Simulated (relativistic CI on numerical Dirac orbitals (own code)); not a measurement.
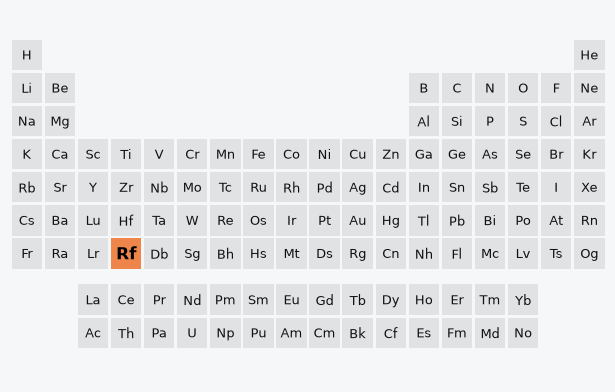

The place of rutherfordium in the periodic table.

## Run report: Rf²⁺, relativistic CI calculation

Rf²⁺. Level asked for: Dirac-Coulomb-Breit CI, KLI orbitals optimised for each configuration, model QED (radiative potential, 1s self-energy scaled to tabulated hydrogen-like ionisation energies), numerical settings as typed (relativistic CI on numerical Dirac orbitals, in-house).

## The input
```
atom Rf  Z=104  charge=2  electrons=102
nucleus A=267  rms_radius_fm=5.9532
hamiltonian dirac-coulomb  breit=on  qed=on  c_scale=1
orbitals kli  potential=per-configuration
slater_scale 1
correlation none
mixing on
grid step=0.0125 r_max=107.9
scf mixing=0.4 start=green max_iterations=85 tolerance=2e-08 node_fill=0.05
configurations
  [Xe] 4f14 5d10 5f14 6s2 7s3
  [Rn] 5f14 6d 7s
  [Rn] 5f14 6d2
  [Rn] 5f14 7s 7p
  [Rn] 5f14 6d 7p
end
```

The run was one of a batch that the task file lists, launched with:
```bash
python <driver script> task.json out
```

The program writes its results to a structured record and prints no log; tables and figures of this report are taken from that record.

## What the run reported

```tsv
quantity	value
outcome	refused by the program
hardware	1 CPU thread, shared host
```

## What went wrong

One thing in this input was made wrong on purpose: configuration. The program refused the input; the driver noted: configuration [Xe] 4f14 5d10 5f14 6s2 7s3: a shell holds more than 4l+2 electrons.
